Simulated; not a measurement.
# Simulated STM of Ag(331)

What would an STM show on Ag(331) at several biases?

Method: plane-wave DFT, PBE-D3(BJ), built-in PAW, in the first sound run; inputs show where later runs differ.

### Step 1. The structure

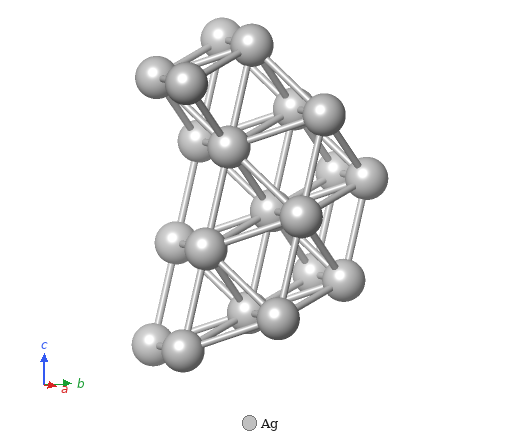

The cell as given, from the side, with the c axis up (silver light grey). 2×1×1 cells are drawn.

The cell holds 10 atoms: 10 Ag. Cell: a = 2.892 Å, b = 6.467 Å, c = 25.445 Å, α = 90.0°, β = 90.0°, γ = 102.9°. Vacuum lies along c.

### Step 2. Relaxing the slab

The structure is relaxed first, because levels and dipoles at a surface follow the positions of the outer atoms.

The input, input.yaml:

```yaml
crystal:
  lattice:
    - [2.89206674, 0.0, 0.0]
    - [-1.44603337, 6.30311332, 0.0]
    - [0.0, 0.0, 25.4447931638]
  atoms:
    - { symbol: Ag, position: [0.05263158, 0.10526316, 0.3340565571] }
    - { symbol: Ag, position: [0.73684211, 0.47368421, 0.3709328777] }
    - { symbol: Ag, position: [0.42105263, 0.84210526, 0.4078091984] }
    - { symbol: Ag, position: [0.10526316, 0.21052632, 0.444685519] }
    - { symbol: Ag, position: [0.78947368, 0.57894737, 0.4815618397] }
    - { symbol: Ag, position: [0.47368421, 0.94736842, 0.5184381603] }
    - { symbol: Ag, position: [0.15789474, 0.31578947, 0.555314481] }
    - { symbol: Ag, position: [0.84210526, 0.68421053, 0.5921908016] }
    - { symbol: Ag, position: [0.52631579, 0.05263158, 0.6290671223] }
    - { symbol: Ag, position: [0.21052632, 0.42105263, 0.6659434429] }
kpoints:
  mp_grid: { grid: [10, 5, 1] }
hamiltonian:
  xc: pbe
  dispersion: d3bj
scf:
  occupations: { method: fermi_dirac, width: 0.1 }
  convergence: { dr2_threshold: 1.0e-08 }
efield:
  axis: 3
  dipole_correction: true
  ramp_position: 0.97
  ramp_width: 0.06
relax:
  f_tol: 0.015
  max_steps: 90
  constraints: [{ sites: [0, 1, 2] }]
output:
  write_potential: true
  write_density: true
  volumetric_format: npy
```

The run is started by

```sh
$ dft run input.yaml --threads 4 --pin off --max-ram 6144MiB --backend cpu --events-out ev --progress --plain --runs-dir out
```

Numbers of over 12 decimals in the logs are rounded to 6 here.

The program printed:

```text
Warning: crystal.symmetry: narrowed to the stabiliser of the k-point mesh — unitary ops 2 → 1; excluded 1 operation that carries a point of the 10×5×1 mesh (shift [0, 0, 0]) off the mesh (the run samples exactly the mesh kpoints.mp_grid names, as under crystal.symmetry.detect: false, and its converged state has the mesh's symmetry, not the crystal's; ε∞, the Born charges and the force constants of a linear response (`dielectric:` by the response, `phonons.method: dfpt`) are averaged over those of the crystal's operations that the state keeps within a tolerance, where `mesh_tensors`, `unaveraged_element` or `gamma_mean_max_change_ev_ang2` stands beside them; [rest of the remark cut]
Engine: dft, aarch64-unknown-linux-gnu
Pseudopotentials: kind: paw
Pseudopotential: Ag, paw, valence charge 19, recommended cutoff 420 eV (normal), Ag.paw
Functional definition: PBE
  parameter kappa = 0.804
  parameter beta = 0.066725
  exchange = pbe_x(kappa = kappa, mu = beta*pi^2/3)
  correlation = pbe_c(beta = beta)
Crystal: 10 atoms, lattice volume = 463.834 Å³
Basis set: ecut = 420 eV, 9025 PW (Γ), exchange–correlation on 40×90×360 points (8 copies of the dense FFT grid, shifted against one another)
Bands: 114, of which v1, the nominal top of the filled ones, is band 95 counted from 1 (94 counted from 0)
Symmetry: 1 space group operations
k-points: 26 of 50 (time reversal used)
Non-local potential: Ag, projectors of the file, l = 0: 3, l = 1: 2, l = 2: 2, l = 3: 1
PAW form: soft (Blöchl's): semilocal exchange-correlation on the pseudo side does not see the compensation charge
PAW one-centre angular grid: Ag, 590 points (default); XC on 64 Gauss nodes
Initial density: superposition of atomic densities (neutral atoms: chi_scale 0, normalization atom), corrected by the library's trained network
Initial wavefunctions: pseudopotential atomic-orbital guess
Functional: x = pbe(κ = 0.804, μ = 0.219515), c = pbe(β = 0.066725)
SCF iter   1: F=—  HF=-75907.866810 eV  |F-HF|=—  |Δ(HF+E_count)|=         —  Δρ=9.84e-4  dr2=8.69e-3  ethr=1.77e-3  p=0.000 e·Å  D=1.62e-13 V/Å  ΔV_dip=-0.00 eV  dr2_dipole=5.88e-9  V_vac-E_F(+/−)=4.15/4.15 eV  ⟨swp⟩=7.2  Hψ=11979  notcnv=0  defer=122
efield: sawtooth ramp at fractional position 0.9700 (set: `efield.ramp_position`, or a place that a band, a saddle search or an elastic batch's reference lends), width 0.0600; the density the first Hamiltonian is built on has a dipole p = 0.000 e·Å; the dipole correction subtracts the counter field D = 1.62e-13 V/Å, which shifts the + side's vacuum level by -0.00 eV against the − side's; the planar-averaged density in the ramp window peaks in size at 1.9e-6 e/Å³
preconditioner: auto → LDOS  [metal: Δε(μ)=0.066 eV  Ē_g=8.952 eV  σ=0.100 eV  W_gap=0.16  n_scr=102 (ndim 8)  ℏωp=18.1 eV  f_vac=0.584  D(μ)=3.51/eV (n_scr^D=18)  β→1.0]
SCF iter   2: F=—  HF=-75907.879365 eV  |F-HF|=—  |Δ(HF+E_count)|=   1.26e-2  Δρ=1.02e-3  dr2=5.23e-3  ethr=4.58e-6  p=0.000 e·Å  D=4.38e-6 V/Å  ΔV_dip=-0.00 eV  dr2_dipole=1.33e-10  V_vac-E_F(+/−)=4.26/4.26 eV  ⟨swp⟩=3.0  Hψ=7085  notcnv=0  defer=175
SCF iter   3: F=—  HF=-75907.878032 eV  |F-HF|=—  |Δ(HF+E_count)|=   1.33e-3  Δρ=2.87e-4  dr2=3.87e-4  ethr=2.75e-6  p=-0.000 e·Å  D=-2.15e-6 V/Å  ΔV_dip=0.00 eV  dr2_dipole=2.96e-9  V_vac-E_F(+/−)=4.25/4.25 eV  ⟨swp⟩=2.2  Hψ=5100  notcnv=0  defer=175
SCF iter   4: F=—  HF=-75907.878020 eV  |F-HF|=—  |Δ(HF+E_count)|=   1.16e-5  Δρ=5.40e-5  dr2=2.58e-5  ethr=2.04e-7  p=-0.000 e·Å  D=-4.63e-7 V/Å  ΔV_dip=0.00 eV  dr2_dipole=1.10e-9  V_vac-E_F(+/−)=4.25/4.25 eV  ⟨swp⟩=2.8  Hψ=4847  notcnv=0  defer=175
SCF iter   5: F=—  HF=-75907.878029 eV  |F-HF|=—  |Δ(HF+E_count)|=   8.64e-6  Δρ=2.20e-5  dr2=2.09e-6  ethr=1.36e-8  p=0.000 e·Å  D=3.36e-8 V/Å  ΔV_dip=-0.00 eV  dr2_dipole=2.82e-13  V_vac-E_F(+/−)=4.26/4.26 eV  ⟨swp⟩=2.1  Hψ=4211  notcnv=0  defer=175
SCF iter   6: F=—  HF=-75907.877770 eV  |F-HF|=—  |Δ(HF+E_count)|=   2.59e-4  Δρ=6.15e-6  dr2=1.74e-7  ethr=1.10e-9  p=0.000 e·Å  D=8.20e-8 V/Å  ΔV_dip=-0.00 eV  dr2_dipole=9.46e-12  V_vac-E_F(+/−)=4.26/4.26 eV  ⟨swp⟩=2.0  Hψ=4354  notcnv=0  defer=175
SCF iter   7: F=—  HF=-75907.877770 eV  |F-HF|=—  |Δ(HF+E_count)|=   1.82e-7  Δρ=2.70e-6  dr2=2.74e-8  ethr=9.18e-11  p=0.000 e·Å  D=4.61e-8 V/Å  ΔV_dip=-0.00 eV  dr2_dipole=2.08e-12  V_vac-E_F(+/−)=4.26/4.26 eV  ⟨swp⟩=2.8  Hψ=6179  notcnv=0  defer=175
SCF iter   8: F=-75907.877770 eV  HF=-75907.877770 eV  |F-HF|=5.15e-9  |Δ(HF+E_count)|=   5.68e-8  Δρ=7.44e-7  dr2=2.68e-9  ethr=5.26e-12  p=0.000 e·Å  D=5.82e-8 V/Å  ΔV_dip=-0.00 eV  dr2_dipole=4.95e-13  V_vac-E_F(+/−)=4.26/4.26 eV  ⟨swp⟩=8.6  Hψ=17516  notcnv=0
SCF 1 converged in 8 iterations: F = -75907.877770 eV  dr2 = 2.68e-9
  greatest PAW one-centre occupation: 1.000 electrons in one spin orbital (limit 2), on the Ag atom at site 2 (counted from 0), in its partial waves of l = 0
relax step   1: F+E_penalty+E_count = -75907.87776994 eV  Δ(F+E_penalty+E_count) = +0.000e0 eV  max|allowed force component| = 2.424e-1 eV/Å  Δτ_max = 0.0000 Å  (8 SCF iters, accepted)
Initial density: handed on by an earlier stage of this run
Initial wavefunctions: those handed on with the density
iter 1 solved again at ethr=1.47e-5 eV; its pass at ethr=3.10e-3 eV (dr2=2.79e-2 eV) is discarded
SCF iter   1: F=—  HF=-75907.901125 eV  |F-HF|=—  |Δ(HF+E_count)|=         —  Δρ=1.97e-3  dr2=1.81e-2  ethr=1.47e-5  p=0.000 e·Å  D=9.92e-9 V/Å  ΔV_dip=-0.00 eV  dr2_dipole=6.92e-8  V_vac-E_F(+/−)=4.26/4.26 eV  ⟨swp⟩=2.0  Hψ=9963  notcnv=0  defer=189
efield: sawtooth ramp at fractional position 0.9700 (set: `efield.ramp_position`, or a place that a band, a saddle search or an elastic batch's reference lends), width 0.0600; the density the first Hamiltonian is built on has a dipole p = 0.000 e·Å; the dipole correction subtracts the counter field D = 9.92e-9 V/Å, which shifts the + side's vacuum level by -0.00 eV against the − side's; the planar-averaged density in the ramp window peaks in size at 5.5e-7 e/Å³
preconditioner: auto → LDOS  [metal: Δε(μ)=0.036 eV  Ē_g=8.978 eV  σ=0.100 eV  W_gap=0.09  n_scr=102 (ndim 8)  ℏωp=18.1 eV  f_vac=0.586  D(μ)=3.60/eV (n_scr^D=18)  β→1.0]
SCF iter   2: F=—  HF=-75907.901115 eV  |F-HF|=—  |Δ(HF+E_count)|=   9.80e-6  Δρ=1.94e-3  dr2=1.86e-2  ethr=9.52e-6  p=-0.006 e·Å  D=-2.46e-3 V/Å  ΔV_dip=0.06 eV  dr2_dipole=5.28e-4  V_vac-E_F(+/−)=4.33/4.27 eV  ⟨swp⟩=2.0  Hψ=5225  notcnv=0  defer=189
[...]
SCF iter   6: F=—  HF=-75907.895361 eV  |F-HF|=—  |Δ(HF+E_count)|=   2.36e-4  Δρ=1.56e-5  dr2=1.19e-6  ethr=2.93e-9  p=-0.002 e·Å  D=-7.83e-4 V/Å  ΔV_dip=0.02 eV  dr2_dipole=6.96e-9  V_vac-E_F(+/−)=4.28/4.26 eV  ⟨swp⟩=2.0  Hψ=5215  notcnv=0  defer=190
SCF iter   7: F=—  HF=-75907.895362 eV  |F-HF|=—  |Δ(HF+E_count)|=   1.17e-7  Δρ=4.44e-6  dr2=7.64e-8  ethr=6.24e-10  p=-0.002 e·Å  D=-7.86e-4 V/Å  ΔV_dip=0.02 eV  dr2_dipole=3.90e-10  V_vac-E_F(+/−)=4.28/4.26 eV  ⟨swp⟩=2.3  Hψ=4404  notcnv=0  defer=190
SCF iter   8: F=-75907.895362 eV  HF=-75907.895362 eV  |F-HF|=1.54e-8  |Δ(HF+E_count)|=   1.80e-8  Δρ=9.47e-7  dr2=3.47e-9  ethr=5.26e-12  p=-0.002 e·Å  D=-7.86e-4 V/Å  ΔV_dip=0.02 eV  dr2_dipole=1.09e-11  V_vac-E_F(+/−)=4.28/4.26 eV  ⟨swp⟩=9.0  Hψ=19042  notcnv=0
SCF 2 converged in 8 iterations: F = -75907.895362 eV  dr2 = 3.47e-9
  greatest PAW one-centre occupation: 1.000 electrons in one spin orbital (limit 2), on the Ag atom at site 7 (counted from 0), in its partial waves of l = 0
relax step   2: F+E_penalty+E_count = -75907.89536156 eV  Δ(F+E_penalty+E_count) = -1.759e-2 eV  max|allowed force component| = 5.103e-2 eV/Å  Δτ_max = 0.1200 Å  (8 SCF iters, accepted)
SCF iter   1: F=—  HF=-75907.897004 eV  |F-HF|=—  |Δ(HF+E_count)|=         —  Δρ=4.41e-4  dr2=8.52e-4  ethr=5.01e-6  p=-0.002 e·Å  D=-7.86e-4 V/Å  ΔV_dip=0.02 eV  dr2_dipole=2.26e-8  V_vac-E_F(+/−)=4.28/4.26 eV  ⟨swp⟩=3.0  Hψ=6607  notcnv=0  defer=202
efield: sawtooth ramp at fractional position 0.9700 (set: `efield.ramp_position`, or a place that a band, a saddle search or an elastic batch's reference lends), width 0.0600; the density the first Hamiltonian is built on has a dipole p = -0.002 e·Å; the dipole correction subtracts the counter field D = -7.86e-4 V/Å, which shifts the + side's vacuum level by +0.02 eV against the − side's; the planar-averaged density in the ramp window peaks in size at 6.5e-7 e/Å³
preconditioner: auto → LDOS  [metal: Δε(μ)=0.028 eV  Ē_g=8.978 eV  σ=0.100 eV  W_gap=0.07  n_scr=102 (ndim 8)  ℏωp=18.1 eV  f_vac=0.585  D(μ)=3.58/eV (n_scr^D=18)  β→1.0]
SCF iter   2: F=—  HF=-75907.897006 eV  |F-HF|=—  |Δ(HF+E_count)|=   2.41e-6  Δρ=4.07e-4  dr2=1.32e-3  ethr=4.49e-7  p=-0.001 e·Å  D=-3.08e-4 V/Å  ΔV_dip=0.01 eV  dr2_dipole=2.20e-4  V_vac-E_F(+/−)=4.27/4.26 eV  ⟨swp⟩=2.5  Hψ=6150  notcnv=0  defer=197
SCF iter   3: F=—  HF=-75907.896753 eV  |F-HF|=—  |Δ(HF+E_count)|=   2.54e-4  Δρ=9.48e-5  dr2=5.97e-5  ethr=4.49e-7  p=-0.002 e·Å  D=-8.19e-4 V/Å  ΔV_dip=0.02 eV  dr2_dipole=8.97e-6  V_vac-E_F(+/−)=4.28/4.26 eV  ⟨swp⟩=2.0  Hψ=5036  notcnv=0  defer=197
SCF iter   4: F=—  HF=-75907.896744 eV  |F-HF|=—  |Δ(HF+E_count)|=   8.83e-6  Δρ=1.08e-4  dr2=4.51e-5  ethr=3.14e-8  p=-0.002 e·Å  D=-7.68e-4 V/Å  ΔV_dip=0.02 eV  dr2_dipole=3.25e-7  V_vac-E_F(+/−)=4.28/4.26 eV  ⟨swp⟩=2.5  Hψ=5141  notcnv=0  defer=197
SCF iter   5: F=—  HF=-75907.896734 eV  |F-HF|=—  |Δ(HF+E_count)|=   9.67e-6  Δρ=7.55e-6  dr2=3.55e-7  ethr=2.37e-8  p=-0.002 e·Å  D=-8.22e-4 V/Å  ΔV_dip=0.02 eV  dr2_dipole=5.18e-8  V_vac-E_F(+/−)=4.28/4.26 eV  ⟨swp⟩=2.0  Hψ=5028  notcnv=0  defer=197
SCF iter   6: F=—  HF=-75907.896479 eV  |F-HF|=—  |Δ(HF+E_count)|=   2.55e-4  Δρ=2.44e-6  dr2=3.72e-8  ethr=1.87e-10  p=-0.002 e·Å  D=-8.20e-4 V/Å  ΔV_dip=0.02 eV  dr2_dipole=1.07e-9  V_vac-E_F(+/−)=4.28/4.26 eV  ⟨swp⟩=2.9  Hψ=6087  notcnv=0  defer=197
SCF iter   7: F=-75907.896479 eV  HF=-75907.896479 eV  |F-HF|=6.85e-9  |Δ(HF+E_count)|=   1.84e-8  Δρ=6.79e-7  dr2=2.75e-9  ethr=5.26e-12  p=-0.002 e·Å  D=-8.16e-4 V/Å  ΔV_dip=0.02 eV  dr2_dipole=2.17e-10  V_vac-E_F(+/−)=4.28/4.26 eV  ⟨swp⟩=8.3  Hψ=17427  notcnv=0
SCF 3 converged in 7 iterations: F = -75907.896479 eV  dr2 = 2.75e-9
relax step   3: F+E_penalty+E_count = -75907.89647905 eV  Δ(F+E_penalty+E_count) = -1.117e-3 eV  max|allowed force component| = 7.890e-3 eV/Å  Δτ_max = 0.0247 Å  (7 SCF iters, accepted)
NSCF: frozen V_eff on 26 k-points
the band table was solved once a step of the walk had ended and its energy, with any forces and stress, was formed, with the checks that follow a solve (15804 applications of the Hamiltonian). They found nothing against the state; the energy, forces and stress were not computed again (output.eigenvalues in the input reference)
WARN: The input density's exchange-correlation potential varies sharply where the density is thin. Do not read a vacuum level from v_tot or v_xc, or from such a field of the output density. On a cell that repeats whose density bears no net charge and no dipole along the vacuum's axis use v_es (v_loc + v_h of the components); under efield.dipole_correction with no amplitude use v_es + v_field, which holds any external [...]
SCF converged after 7 iterations
Free energy (F): -75907.896479 eV
Harris-Foulkes:  -75907.896479 eV  (|F-HF|=6.85e-9)
Internal energy: -75907.780955 eV  (E = F + TS)
E sigma→0 (E₀):  -75907.838717 eV
Entropy (-TS):   -0.115524 eV (-11.552 meV/atom)
Fermi energy:    3.706185 eV
Dipole field:    D = -0.000829 V/Å  (p = -0.002126 e·Å, saw-weighted, corrected)
Work function:   Φ+ = 4.2814 eV   Φ− = 4.2603 eV
Levels:          The Fermi level and band energies are counted from a zero that moves with the ramp; work functions are not
--- Per-component energies (eV) ---
  E_band       = -4911.811663
  E_kinetic    = 5273.943484
  E_local      = -327101.335030  (includes V_loc(G=0)·N_el)
  E_nonlocal   = 802.060012
  E_hartree    = 161289.287207
  E_xc         = -1845.796170
  E_vxc        = -2344.752322  (∫ρ·V_xc dr)
  E_paw        = -39022.969160  (= ΣΔE_a)
  E_vpaw       = -4120.304279  (= ΣTr[D̂ρ^β])
  E_aug_tail   = 0.003235  (compensation charges beyond the density's cutoff)
  E_efield     = 0.000001  (sawtooth field / dipole correction)
  E_vefield    = -0.001177  (∫n·V_field dr)
  E_ewald      = 124701.426876
  E_disp       = -4.401410  (pairwise vdW)
  E_smearing   = -0.115524  (= −TS)
  E_closure    = 0.000000  (closes the sum)
  Σ components = -75907.896479   (vs F -75907.896479, Δ=0.00e0)
--- Forces (eV/Å), atoms counted from 1 ---
  atom   1  Ag     0.00070962     0.01189622     0.25643393
  atom   2  Ag    -0.00059978     0.05233674    -0.05569484
  atom   3  Ag    -0.00054974    -0.06546889    -0.20403878
  atom   4  Ag    -0.00004048    -0.00188631     0.00739380
  atom   5  Ag    -0.00004135    -0.00466597     0.00789039
  atom   6  Ag     0.00010838     0.00723057     0.00266420
  atom   7  Ag     0.00013113    -0.00254127    -0.00437666
  atom   8  Ag     0.00010570     0.00229546    -0.00564549
  atom   9  Ag     0.00011219    -0.00175262    -0.00542184
  atom  10  Ag     0.00006515     0.00255826     0.00079943
  max |Σ_I F_I| component: 4.14e-6 eV/Å
--- Band table (eV; the first three rows and the last of 26) ---
  k-point 0: bands = [... 91 lower, 0.8530, 0.9840, 1.9760, 2.0580, 2.4212, 2.8444, 3.4749, 4.2398, ... 15 higher]
  k-point 1: bands = [... 91 lower, 0.8282, 0.8773, 1.0606, 1.5175, 2.6881, 3.3457, 3.7540, 4.6036, ... 15 higher]
  k-point 2: bands = [... 91 lower, 0.7402, 0.8719, 0.9368, 1.1926, 2.1550, 3.2752, 4.0145, 4.6845, ... 15 higher]
  k-point 25: bands = [... 91 lower, 3.5673, 3.9457, 4.1746, 4.5107, 5.2110, 5.3863, 5.8833, 6.5569, ... 15 higher]
--- Relaxed structure (3 steps of the walk, 3 accepted, 0 SCFs on fresh bases) ---
  F+E_penalty+E_count = -75907.89647905 eV   max|allowed force component| = 7.890e-3 eV/Å
  atoms:
    - { symbol: Ag, position: [0.05263158, 0.10526316, 0.3340565571] }
    - { symbol: Ag, position: [0.736842, 0.47368421, 0.3709328777] }
    - { symbol: Ag, position: [0.42105263, 0.84210526, 0.407809] }
    - { symbol: Ag, position: [0.105734, 0.211486, 0.444942] }
    - { symbol: Ag, position: [0.791635, 0.582746, 0.481625] }
    - { symbol: Ag, position: [0.475367, 0.950209, 0.518394] }
    - { symbol: Ag, position: [0.160966, 0.320901, 0.554142] }
    - { symbol: Ag, position: [0.847789, 0.694440, 0.593193] }
    - { symbol: Ag, position: [0.528438, 0.055734, 0.629716] }
    - { symbol: Ag, position: [0.212547, 0.424308, 0.662251] }
```

Run time: 2 min. Hardware: 4 threads of Arm Neoverse V1, shared host; peak memory 1.8 GiB; 8.1 min of CPU time.

The steps of the relaxation:

```csv
step,energy less that of the first step (eV),largest force component (eV/Å)
1,0.0000,0.2424
2,-0.0176,0.0510
3,-0.0187,0.0079
```

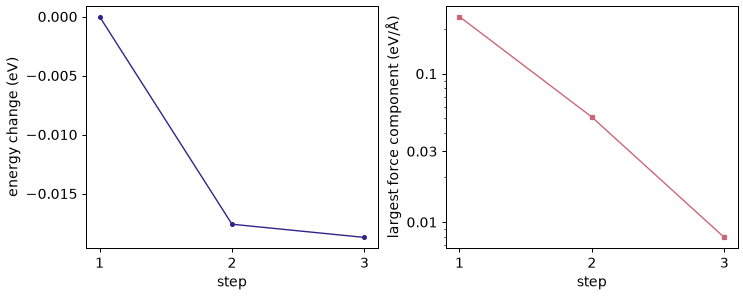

Energy and largest force along the relaxation.

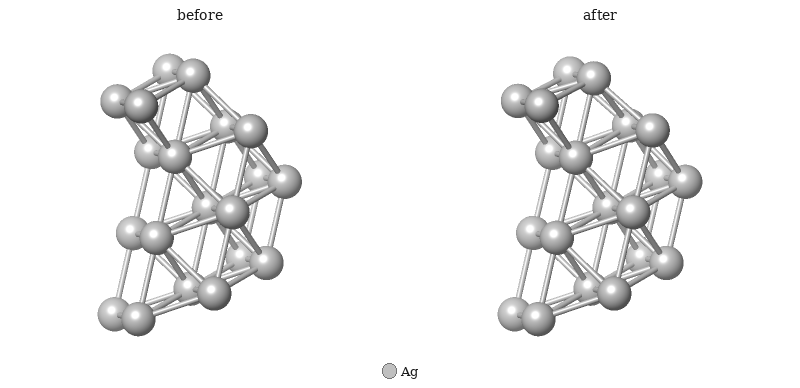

The structure before and after the relaxation, drawn at the same scale.

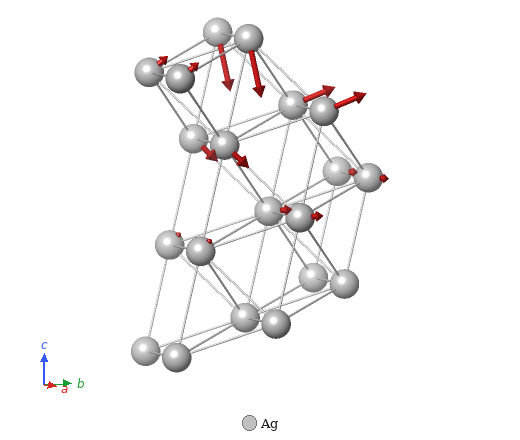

Displacements in the relaxation, exaggerated; the longest in the cell stands for 0.10 Å. 2×1×1 cells are drawn.

The atoms that moved most (Å):

```csv
atom,dx,dy,dz,length
Ag10,0.001,0.021,-0.094,0.096
Ag8,0.002,0.064,0.025,0.069
Ag7,0.001,0.032,-0.030,0.044
Ag9,0.002,0.020,0.017,0.026
Ag5,0.001,0.024,0.002,0.024
Ag6,0.001,0.018,-0.001,0.018
Ag4,0.000,0.006,0.007,0.009
```

This step gave:

| Item | Value |
| --- | --- |
| energy at zero smearing | -75907.8387 eV |
| work function, upper face | 4.281 eV |
| work function, lower face | 4.260 eV |
| dipole along the normal | -0.002126 e·Å |
| step between the vacuum levels | 0.02110 eV |

The relaxation took 3 steps and lowered the energy by 0.019 eV; the largest force on the free atoms ends at 0.0079 eV/Å.

The work function of the upper face is 4.28 eV.

(Continued in part 2 of 3.)

[Logs are printed without paths, hosts, clocks, repeated set-up lines and the standing remarks that a program may print on its own settings, such as how far it seeks lower states.]

[Hosts, paths, dates, database ids (printed as entryN), source tags and the programs' standing remarks are cut or masked in the printed files.]
